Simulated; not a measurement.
# Layer-resolved density of states of Ba/W(100)

The density of states of Ba/W(100), projected onto the atoms of each layer (PBE, 6 × 6 k-points in the plane). Symbols along the top name the layers, the dashed line is the Fermi level. The brightest or darkest 1 % of values share one colour.

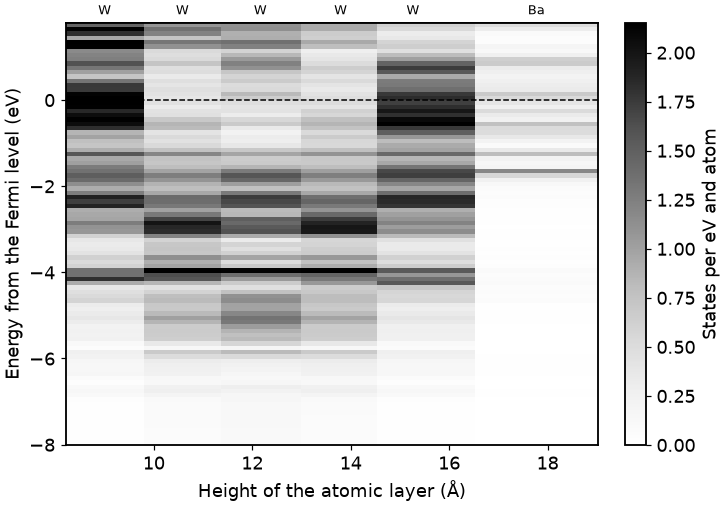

The filled Ba states in this window gather around −1.5 eV: 53 % of them lie within 0.75 eV of it. Within 1 eV of the Fermi level the W layers at 9.0 and 15.3 Å have the most states, 1.60 per eV and atom, and the Ba layer at 17.8 Å the fewest, 0.42. There is one Ba atom to 20.0 Å² of surface. Ba sits on the upper face alone, in hollows; whether it would rather sit elsewhere isn't told here. The lower face is bare. Only some of the empty bands were computed, so the map stops below the last of them and may lack states near its top. Spin–orbit coupling is left out.

Run time: 8.7 min on 4 threads of Arm Neoverse V1, shared host (relaxation of atoms and DOS, PBE, BaW10, 22 atoms, k-mesh 6×6×1, cutoff 420 eV).
